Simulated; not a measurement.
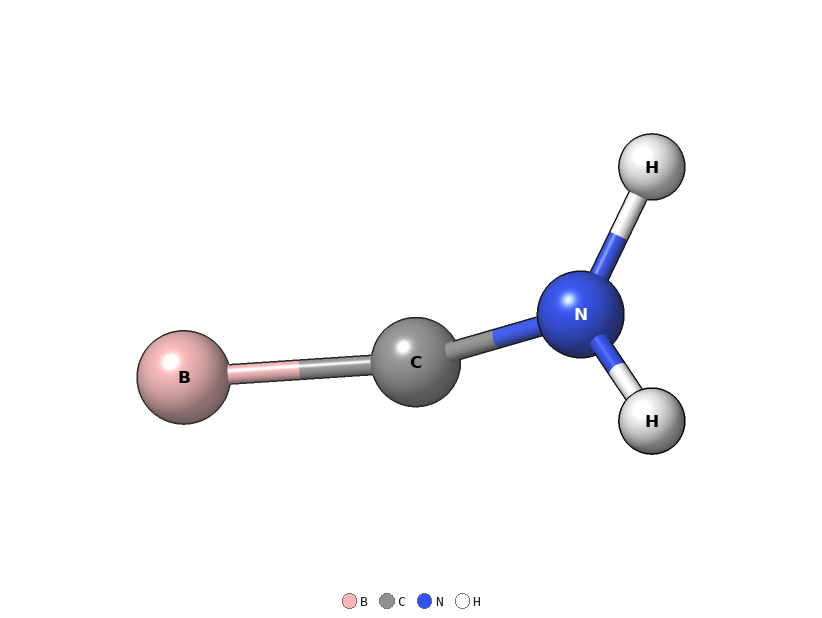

Rendered structure (ball-and-stick style). Every bond is drawn as one stick, whatever its order.

Computed geometry: PBE0-D4/def2-TZVP optimisation. No frequency run is at hand to confirm it as a minimum.

Count the atoms of each element.

CH2BN, 5 atoms: 1 carbon, 2 hydrogen, 1 boron and 1 nitrogen.

Count the bonded pairs by element.

2 N–H, 1 C–B, 1 C–N. Sticks follow a distance rule.

More results for the same structure follow; atom numbers are the same in all pictures, views and colours differ.

### Dipole moment

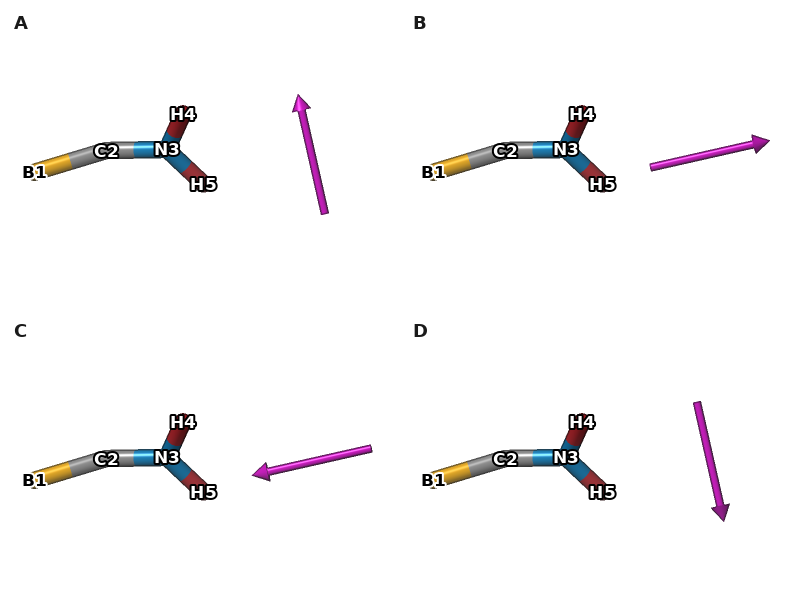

The same molecule four times, each with an arrow. No frequency run is at hand to confirm it as a minimum. Method: RKS PBE0-D4/def2-TZVP.

Which arrow points along the dipole moment, from the negative to the positive end?

B. The dipole moment is 5.87 D; it points from the side of B1 to the side of H4, H5 (the outermost atoms at the two ends).

### Charges

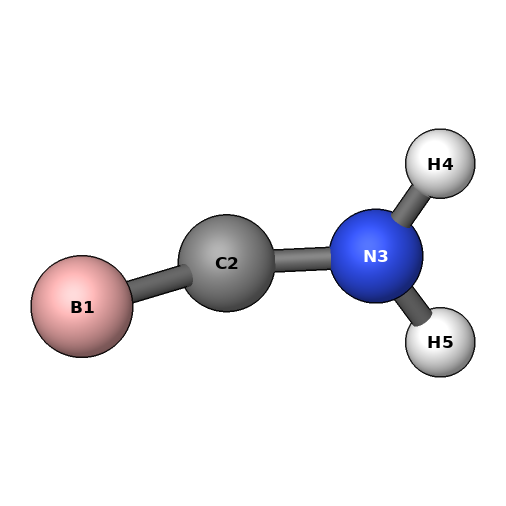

The questions are on Mulliken charges. No frequency run is at hand to confirm it as a minimum. Method: RKS PBE0-D4/def2-TZVP.

Which atom carries the highest charge (most positive or least negative)?

H4, H5 (0.27 e).

And the lowest?

N3 (−0.29 e).

List the Mulliken charges.

| atom | value (e) |
| --- | --- |
| B1 | −0.20 |
| C2 | −0.05 |
| N3 | −0.29 |
| H4 | 0.27 |
| H5 | 0.27 |

### Electronic properties

No frequency run is at hand to confirm it as a minimum. Method: RKS PBE0-D4/def2-TZVPP.

What is the HOMO energy (Kohn–Sham orbital)?

−5.81 eV.

What is the HOMO–LUMO gap?

2.60 eV.

Mulliken values depend strongly on the basis set and can even reverse the polarity of a bond.

Wall-clock times with 5 atoms in the input: PBE0-D4/def2-TZVPP, 0.75 s; PBE0-D4/def2-TZVP, 7.5 s. They ran on 2 threads of Arm Neoverse V2. Launch command: `dft run in.yaml --threads 2 --pin off --events-out ev --progress --plain --max-ram 4352MiB`. Each time covers all that its run computed. The hosts were shared, so the times are rough. The program was a development build.
